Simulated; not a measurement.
O: several calculations on one system

### Relaxation

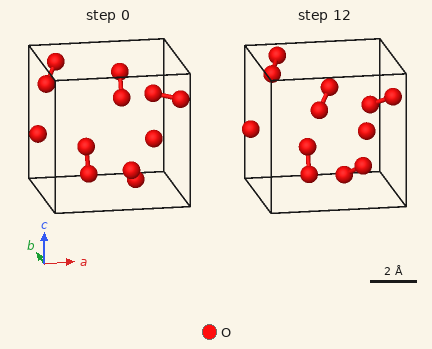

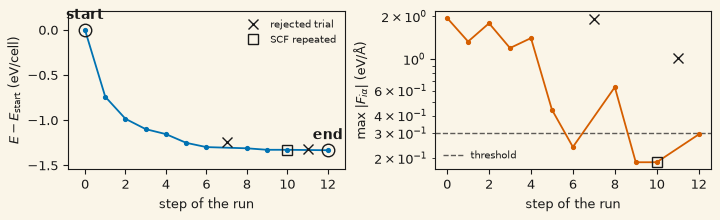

First and last geometry of a relaxation of an amorphous cell of composition O, with the history of the run. The picture is a ball-and-stick view of the cell of the calculation, seen slightly off an axis.

The cell holds 6 O2. The run prepares the start of a later molecular dynamics calculation, from a guessed geometry.

Level of theory: DFT PBE-D3(BJ), scalar-relativistic, plane waves, PAW.

Input file:
```yaml
crystal:
  lattice:
    - [6.087604, 0.0, 0.0]
    - [0.0, 6.087604, 0.0]
    - [0.0, 0.0, 6.087604]
  atoms:
    - { symbol: O, position: [0.2446188, 0.0759696, 0.4710259], spin: 1.0 }
    - { symbol: O, position: [0.2624045, 0.0659456, 0.2673757], spin: 1.0 }
    - { symbol: O, position: [0.6439805, 0.4029421, 0.1859336], spin: 1.0 }
    - { symbol: O, position: [0.706116, 0.5616856, 0.0726644], spin: 1.0 }
    - { symbol: O, position: [0.7837272, 0.2962098, 0.7863009], spin: 1.0 }
    - { symbol: O, position: [0.9801997, 0.260285, 0.7415997], spin: 1.0 }
    - { symbol: O, position: [0.6548658, 0.9036994, 0.7957999], spin: 1.0 }
    - { symbol: O, position: [0.6445965, 0.7808818, 0.6323966], spin: 1.0 }
    - { symbol: O, position: [0.1526806, 0.761651, 0.9341143], spin: 1.0 }
    - { symbol: O, position: [0.0582255, 0.634719, 0.8042808], spin: 1.0 }
    - { symbol: O, position: [1.0202447, 0.7548784, 0.3981004], spin: 1.0 }
    - { symbol: O, position: [0.9021567, 0.8783528, 0.2854083], spin: 1.0 }
magnetization:
  spin_polarized: true
basis:
  ecutwfc: 420.0
kpoints:
  mp_grid: { grid: [1, 1, 1] }
hamiltonian:
  xc: pbe
  dispersion: d3bj
scf:
  occupations: { method: fermi_dirac, width: 0.02 }
  lower_state_search: "off"
relax:
  f_tol: 0.3
  max_steps: 15
  adjacent_minimum: "off"
```

Command:
```bash
dft run input.yaml --threads 1 --pin off --max-ram 3072MiB --backend cpu --events-out ev --progress --plain --runs-dir out
```

**What do the curves and the structures tell?**

It converged. The largest move is that of O8, 1.10 Å along [−2 −1 −1]. The lattice vectors keep their values. Some distances before and after: O11–O12 1.246 → 1.217 Å. Over 9 accepted moves (12 points after the start) the energy falls by 1.331 eV per cell of the calculation. The largest force component goes from 1.9 to 0.29 eV/Å. The line search rejected the trial steps at points 7, 11 of the run, counted from 0. 1 step only repeated the SCF at the same geometry. The forces were under the threshold at step 6 (counted from 0), but the run went on from there.

Limits of the set-up: the periodic images lie only 6.1 Å apart, so the values are limited by the cell's size.

### Dynamics

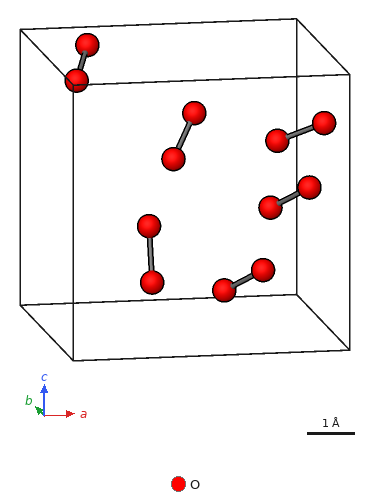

Starting frame of a dynamics run of a periodic cell with 6 O2 at 1.413 g/cm³. The picture is a ball-and-stick view of the simulation cell, seen slightly off an axis.

Method: DFT PBE-D3(BJ), scalar-relativistic, plane waves, PAW.

Input
```yaml
crystal:
  lattice:
    - [6.087604, 0.0, 0.0]
    - [0.0, 6.087604, 0.0]
    - [0.0, 0.0, 6.087604]
  atoms:
    - { symbol: O, position: [0.31479059, 0.22973241, 0.42519541], spin: 0.56 }
    - { symbol: O, position: [0.31651441, 0.17986358, 0.23065118], spin: 0.56 }
    - { symbol: O, position: [0.76096105, 0.40475907, 0.21290463], spin: 0.56 }
    - { symbol: O, position: [0.64630166, 0.5383546, 0.1169435], spin: 0.56 }
    - { symbol: O, position: [0.78646889, 0.26739945, 0.70893889], spin: 0.56 }
    - { symbol: O, position: [0.93453952, 0.15920169, 0.7891227], spin: 0.56 }
    - { symbol: O, position: [0.5898209, 0.80895201, 0.70746304], spin: 0.56 }
    - { symbol: O, position: [0.49454113, 0.70512444, 0.5653376], spin: 0.56 }
    - { symbol: O, position: [0.19250981, 0.75472803, 0.98070217], spin: 0.56 }
    - { symbol: O, position: [0.12248714, 0.59203128, 0.887265], spin: 0.56 }
    - { symbol: O, position: [1.00513882, 0.80221062, 0.42287781], spin: 0.56 }
    - { symbol: O, position: [0.88974258, 0.93486291, 0.32759856], spin: 0.56 }
magnetization:
  spin_polarized: true
basis:
  ecutwfc: 420.0
kpoints:
  mp_grid: { grid: [1, 1, 1] }
hamiltonian:
  xc: pbe
  dispersion: d3bj
scf:
  occupations: { method: fermi_dirac, width: 0.02 }
  lower_state_search: "off"
md:
  timestep: 1.5
  n_steps: 300
  ensemble: nvt_langevin
  temperature: 350.0
  initial_velocities: maxwell_boltzmann
  seed: 201699
  friction: 0.02
```

Run as
```bash
dft run input.yaml --threads 1 --pin off --max-ram 3072MiB --backend cpu --events-out ev --progress --plain --runs-dir out
```

### Predict how the run goes.

The mean temperature in the second half is 342 K (standard deviation 86 K). The potential energy still changes at the end, so equilibrium isn't shown. The potential energy in the second half lies on average 30.1 meV per atom above the first frame. Root-mean-square distances from the starting positions over the second half, with the common drift of all atoms taken out: O 0.60 Å. The heavy atoms stay within a fraction of a molecule's size of their starting places; so short a run doesn't tell a liquid from a solid.

Along the run (each row but the first and the last is the mean over the interval that it begins):

```
time (fs)  potential energy (meV/atom)  T (K)
      0.0                          0.0    321
     45.0                         21.3    288
     90.0                         20.3    302
    135.0                         26.7    301
    180.0                         28.4    336
    225.0                         25.4    325
    270.0                         27.3    361
    315.0                         27.8    336
    360.0                         33.1    436
    405.0                         37.0    253
    450.0                         26.6    355
```

The paths of the atoms:

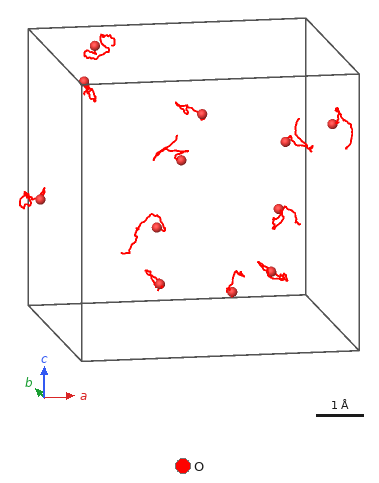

Limits of the set-up: the periodic images lie only 6.1 Å apart, so the values are limited by the cell's size.

### Dynamics

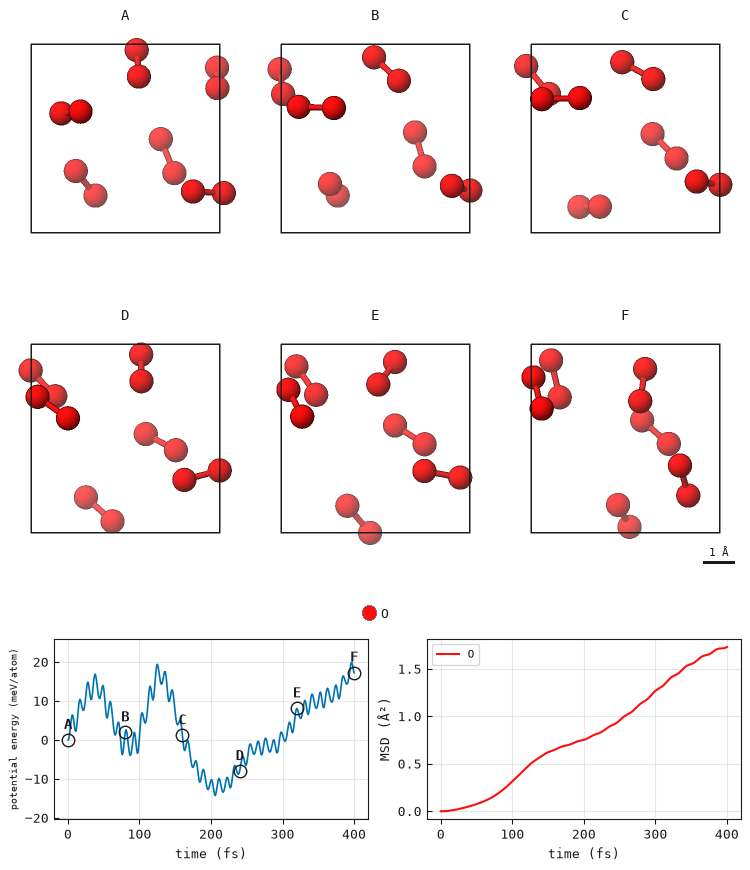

Molecular dynamics of a periodic cell with 6 O2 at 1.413 g/cm³, 400 fs long. It starts from the last geometry of an earlier run, with fresh velocities. Frames (A at 0 fs, B at 80 fs, C at 160 fs, D at 240 fs, E at 320 fs, F at 400 fs) and the history of the run. The picture is a ball-and-stick view of the simulation cell, seen along the c axis. Atoms that leave the cell re-enter on the other side.

Theory: DFT PBE-D3(BJ), scalar-relativistic, plane waves, PAW. Set-up: plane-wave cutoff 420 eV; k-point mesh 1 × 1 × 1; Fermi-Dirac smearing 0.02 eV; spin collinear; Nosé-Hoover thermostat (NVT); set temperature 350 K; time step 1 fs; thermostat time 50.0 fs.

The input:
```yaml
crystal:
  lattice:
    - [6.087604, 0.0, 0.0]
    - [0.0, 6.087604, 0.0]
    - [0.0, 0.0, 6.087604]
  atoms:
    - { symbol: O, position: [0.23175083, 0.32406609, 0.26399415], spin: 1.0 }
    - { symbol: O, position: [0.33593563, 0.19367929, 0.14840672], spin: 1.0 }
    - { symbol: O, position: [0.75458107, 0.31281122, 0.19136589], spin: 1.0 }
    - { symbol: O, position: [0.68275952, 0.49295131, 0.13619943], spin: 1.0 }
    - { symbol: O, position: [0.85312947, 0.21556556, 0.74668131], spin: 1.0 }
    - { symbol: O, position: [1.01696545, 0.20670699, 0.63470694], spin: 1.0 }
    - { symbol: O, position: [0.56651613, 0.8249882, 0.68426071], spin: 1.0 }
    - { symbol: O, position: [0.55492376, 0.96539563, 0.54484141], spin: 1.0 }
    - { symbol: O, position: [0.25645895, 0.63903938, 0.94948297], spin: 1.0 }
    - { symbol: O, position: [0.15509208, 0.62964173, 0.77666439], spin: 1.0 }
    - { symbol: O, position: [0.98274705, 0.76387908, 0.39497343], spin: 1.0 }
    - { symbol: O, position: [0.98129878, 0.87242987, 0.22812438], spin: 1.0 }
magnetization:
  spin_polarized: true
basis:
  ecutwfc: 420.0
kpoints:
  mp_grid: { grid: [1, 1, 1] }
hamiltonian:
  xc: pbe
  dispersion: d3bj
scf:
  occupations: { method: fermi_dirac, width: 0.02 }
  lower_state_search: "off"
md:
  timestep: 1
  n_steps: 400
  ensemble: nvt_nose_hoover
  temperature: 350.0
  initial_velocities: maxwell_boltzmann
  seed: 543492
  nose_hoover: { tau: 50.0, chain_length: 3 }
```

Run as
```bash
dft run input.yaml --threads 1 --pin off --max-ram 3072MiB --backend cpu --events-out ev --progress --plain --runs-dir out
```

> What happens in this trajectory?

Over the second half the temperature averages 340 K (spread ±44 K). The potential energy still changes at the end, so equilibrium isn't shown. The potential energy in the second half lies on average 2.1 meV per atom above the first frame. Root-mean-square distances from the starting positions over the second half, with the common drift of all atoms taken out: O 1.12 Å. The molecules turn and drift from their places. The conserved quantity stays between −0.029 and 0.16 meV per atom of its start. A straight-line fit has a slope that amounts to +0.023 meV per atom over 400 fs (under 0.1 % of the mean kinetic energy), and the ripple about it is 0.4 % of the kinetic energy's fluctuation. With a drift under 2 % and a ripple under 7 %, the integration is accurate.

Limits of the set-up: the periodic images lie only 6.1 Å apart, so the values are limited by the cell's size.

Wall times with 12 atoms in the input: PBE-D3(BJ) relaxation, 85 s; PBE-D3(BJ) dynamics run (2 runs), 17 to 24 min each. They ran on one thread of AMD EPYC 7571. This isn't a like-for-like benchmark. The hosts were shared with other jobs. The program was a development build.
